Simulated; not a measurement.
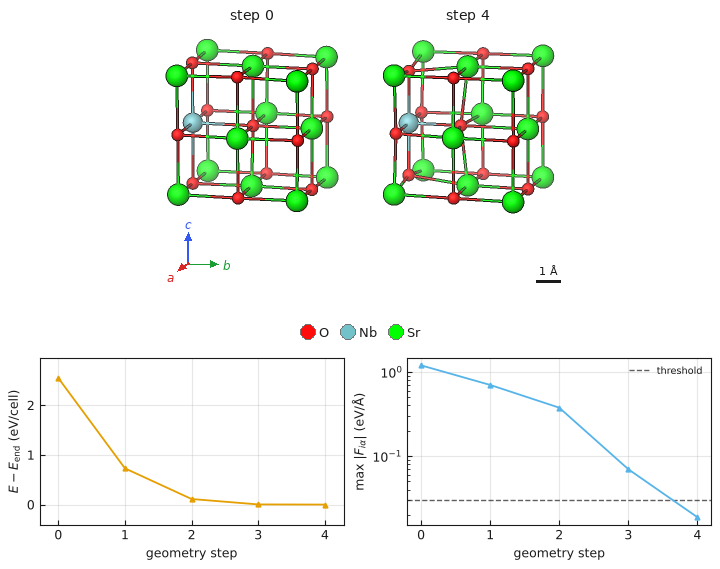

First and last geometry of a relaxation of a defect cell of composition O₃₂Nb₂Sr₃₀, with the history of the run. Style: ball-and-stick. Shown: the atoms within 5.0 Å of the atom that moves most (axes of the cell of the calculation (origin shifted)), slightly off an axis.

The calculation used an electronic-structure code, DFT, PBEsol, PAW, plane waves. Set-up: plane-wave cutoff 420 eV; k-point mesh 1 × 1 × 1; mesh shifted by (0.25, 0.25, 0.25); no spin polarisation; atoms relaxed in a fixed cell; force threshold 0.03 eV/Å; at most 80 steps.

**Read the history and describe the run.**

It converged. The largest moves, 0.36 Å, are those of O atoms. Largest moves by element: O 0.36 Å, Sr 0.09 Å, Nb 0.03 Å. The lattice vectors keep their values. Among the contacts that change: Nb–O 2.583 → 2.221 Å, Nb–O 2.596 → 2.237 Å, O–Sr 2.524 → 2.879 Å, Nb–O 2.547 → 2.207 Å. Among the angles between lasting bonds that change: Sr–O–Sr 177.8° → 166.8°, Nb–O–Sr 87.9° → 96.5°, Sr–O–Sr 91.6° → 83.3°. Over 4 geometry steps the energy falls by 2.549 eV per cell of the calculation. Largest force component: 1.2 eV/Å at the start, 0.019 eV/Å at the end. Cost: 8.9 s on 1 × NVIDIA GB300 Max-Q with 8 threads of Arm Neoverse-V2, peak memory 1.9 GiB.

| step | E − E(0), meV/atom | largest force component, eV/Å |
| --- | --- | --- |
| 0 | 0.00 | 1.1956 |
| 1 | -28.42 | 0.6998 |
| 2 | -38.07 | 0.3756 |
| 3 | -39.77 | 0.0698 |
| 4 | -39.82 | 0.0188 |
